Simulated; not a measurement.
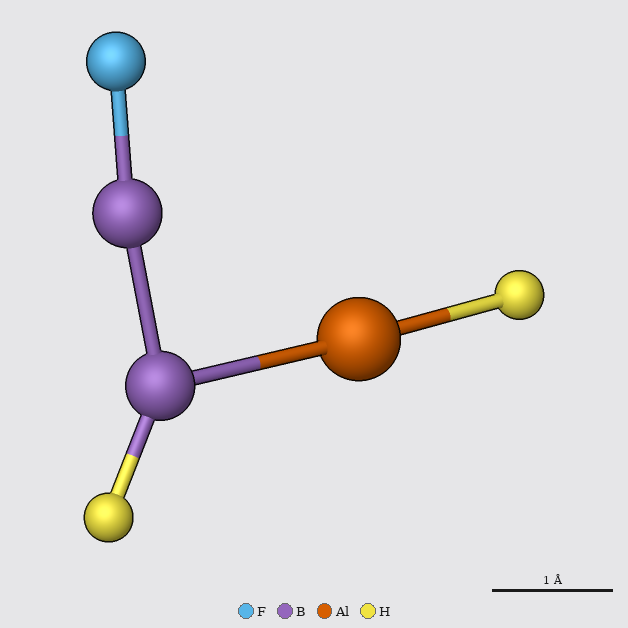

The picture shows a molecular structure as a ball-and-stick model. Every bond is drawn as one stick, whatever its order.

The computed structure is the end point of a PBE0-D4/def2-TZVP optimisation. No frequency run is at hand to confirm it as a minimum.

Description:

The molecule is AlB₂FH₂. This geometry has Cs symmetry. All atoms lie on one plane. Coordination, clear cases only: 1 B linear; 1 Al linear.

More results for the same structure follow; atom numbers are the same in all pictures, views and colours differ.

### Charges

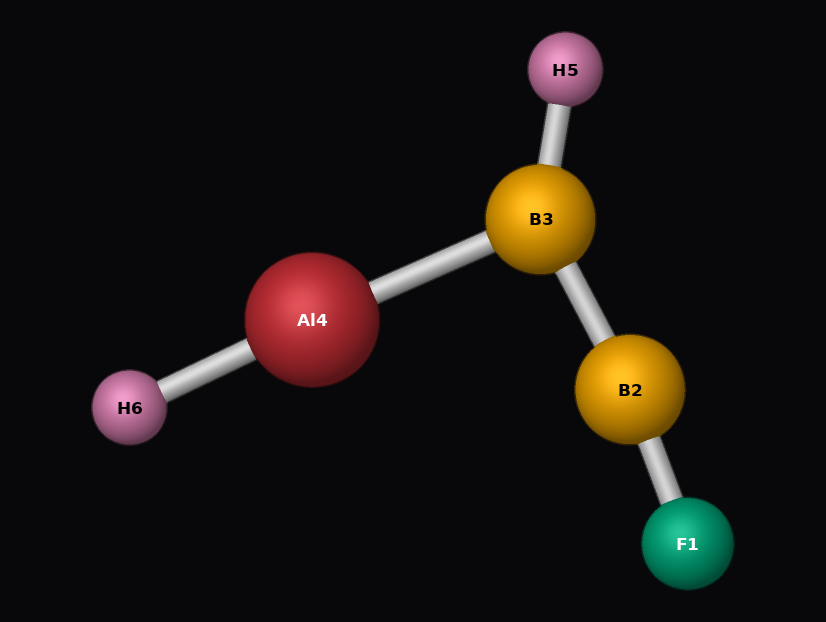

The questions are on Mulliken charges. No frequency run is at hand to confirm it as a minimum. Level of theory: RKS PBE0-D4/def2-TZVP.

List the Mulliken charges.

```tsv
atom	value (e)
F1	−0.20
B2	0.32
B3	−0.38
Al4	0.22
H5	0.07
H6	−0.04
```

### Dipole moment

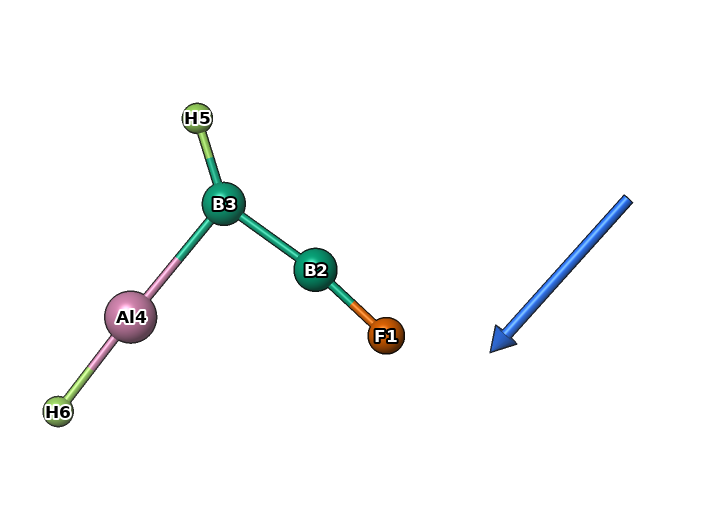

The arrow beside the molecule shows the direction of the dipole moment, from the negative to the positive end (its length means nothing). No frequency run is at hand to confirm it as a minimum. Properties computed with RKS PBE0-D4/def2-TZVP.

How large is the dipole moment?

2.31 D; it points from the side of H5 to the side of H6 (the outermost atoms at the two ends).

### Electronic properties

No frequency run is at hand to confirm it as a minimum. Method: RKS PBE0-D4/def2-TZVPP.

What does the calculation give?

- HOMO energy (Kohn–Sham orbital): −5.61 eV
- LUMO energy (Kohn–Sham orbital): −2.35 eV
- HOMO–LUMO gap: 3.26 eV

Mulliken values depend strongly on the basis set and can even reverse the polarity of a bond.

Wall times with 6 atoms in the input: PBE0-D4/def2-TZVPP, 1.9 s; PBE0-D4/def2-TZVP relaxation, 39 s. They ran on 2 threads of Arm Neoverse V1. Launch command: `dft run in.yaml --threads 2 --pin off --events-out ev --progress --plain --max-ram 4352MiB`. Each time covers all that its run computed. The hosts were shared with other jobs. The program was a development build.
